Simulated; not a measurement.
# CH$_{7}$AlAsN···H$_{2}$: what the fields show

Input

```
crystal:
  periodic: [false, false, false]
  atoms:
    - {symbol: Al, position_ang: [0.132997, -0.210480, 0.187398]}
    - {symbol: H, position_ang: [-2.156360, 1.086338, -0.724022]}
    - {symbol: C, position_ang: [1.251221, 1.310909, -0.299203]}
    - {symbol: N, position_ang: [-0.763742, -0.199989, 1.715466]}
    - {symbol: H, position_ang: [-1.927058, 1.114559, -1.436331]}
    - {symbol: As, position_ang: [-0.125679, -2.159595, -1.256261]}
    - {symbol: H, position_ang: [1.150437, 1.559283, -1.359697]}
    - {symbol: H, position_ang: [2.308666, 1.087083, -0.125419]}
    - {symbol: H, position_ang: [1.004150, 2.204605, 0.280565]}
    - {symbol: H, position_ang: [-0.765300, 0.559924, 2.377029]}
    - {symbol: H, position_ang: [-1.316754, -0.965280, 2.065224]}
    - {symbol: H, position_ang: [-0.181145, -3.094816, -0.054886]}
    - {symbol: H, position_ang: [1.388569, -2.292643, -1.369863]}
basis:
  gaussian: {orbitals: def2-TZVPP}
hamiltonian: {xc: pbe0, dispersion: d4}
output: {orbitals: {seedname: orbitals}}
```

Command:

```sh
dft run in.yaml --threads 8 --pin off --events-out ev --progress --plain --max-ram 19148MiB
```

The product side of a reaction path; geometry: PBE0-D4/def2-TZVP.

These are results of RKS PBE0-D4/def2-TZVPP, not measurements.

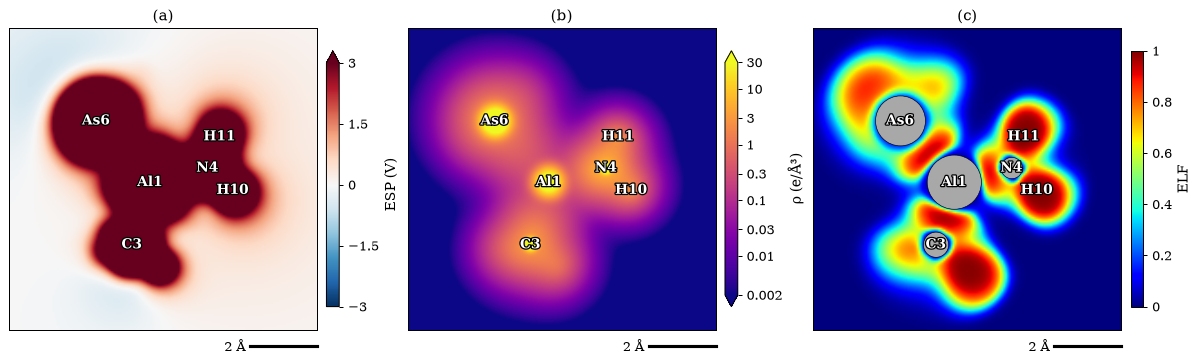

Figure 1. (a) electrostatic potential; (b) total electron density; (c) ELF on the plane of atoms N4, Al1 and As6. Grey discs cover the atomic cores in the ELF map.

What do the fields say about this system?

Answer. The section cuts through Al, C, N, As and H sites. Al–N (1.77 Å): ρ is about 0.86 e/Å³ halfway; the ELF peaks at about 0.90 in the valence shell of N, 0.7 Å from its nucleus, and is about 0.65 at the midpoint. C–Al (1.95 Å): the density is about 0.72 e/Å³ at the midpoint; the ELF peaks at about 0.95 between the atoms; a shared but strongly polarised pair. Al–As (2.44 Å): ρ is about 0.53 e/Å³ halfway; the ELF peaks at about 0.95 between the atoms, as expected for localised, covalent bonding. N–H (1.01 Å): the density is about 2.9 e/Å³ at the midpoint; the ELF climbs to about 1 towards the hydrogen, as it does in any bond to H: an ordinary covalent bond to hydrogen. The ELF also peaks beside As6, away from the bonds: lone-pair regions. Outside the dense part of the complex the potential is most negative (−0.6 V) near As6.

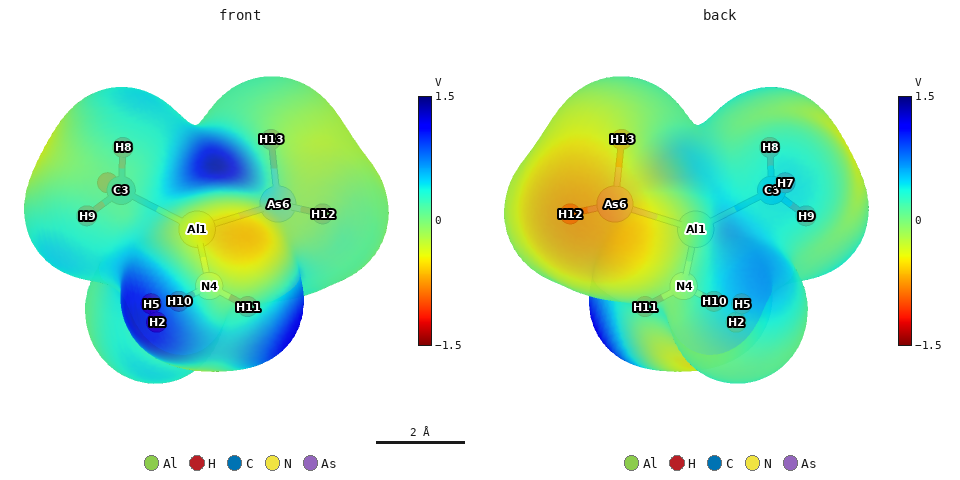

Figure 2. The electrostatic potential painted on the density surface at 0.001 e/bohr³, seen from the front and from behind; the colour scale runs from red (negative) to blue (positive).

Which sites attract a positive test charge, and which a negative one?

Answer. A positive charge is drawn to the negative regions and a negative charge to the positive ones. The most negative region (about −0.8 V, or −18 kcal/mol for a unit charge) lies over As6, the most positive (about +1.2 V, or +28 kcal/mol for a unit charge) over Al1, H10 and H11.

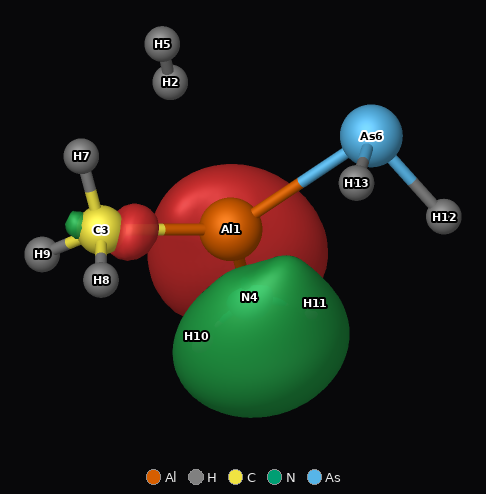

Figure 3. The HOMO−1 at ±0.1 Å⁻³ᐟ² (green and red are the two phases), seen from one side.

Describe this orbital and give its energy.

Answer. Its weight (Hirshfeld) is mainly on N4 (about 70 %); largely a lone pair of N4. Its energy is −7.40 eV.

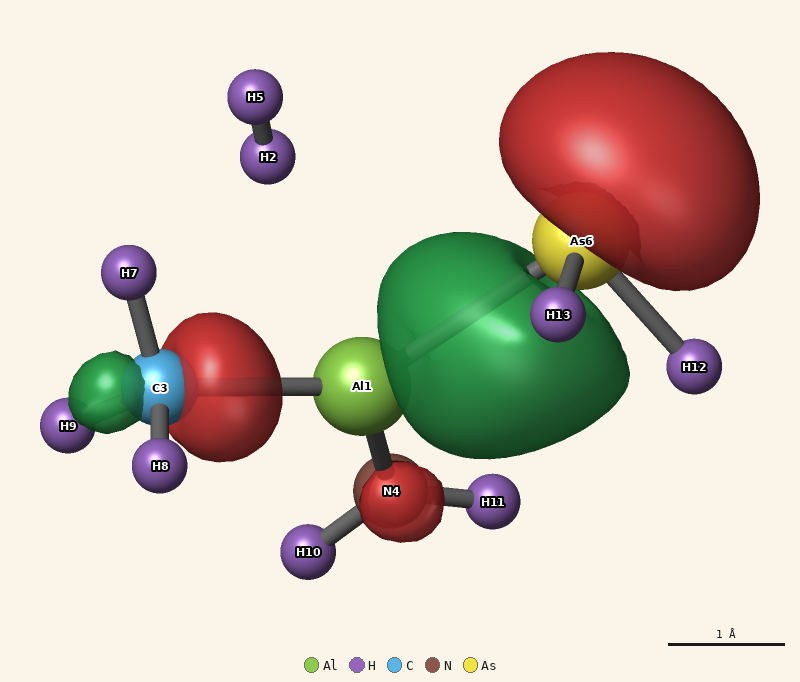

Figure 4. The HOMO at ±0.15 Å⁻³ᐟ² (green and red are the two phases), seen from one side.

What is the character of this orbital?

Answer. Its weight (Hirshfeld) is mainly on As6 (about 65 %), Al1 (about 15 %) and C3 (about 10 %). Its energy is −6.78 eV.

The PBE0-D4/def2-TZVPP run behind this (13 atoms in its input) needed 2 s on 8 threads of AMD EPYC 7B13. The host was shared with other jobs. The program was a development build.
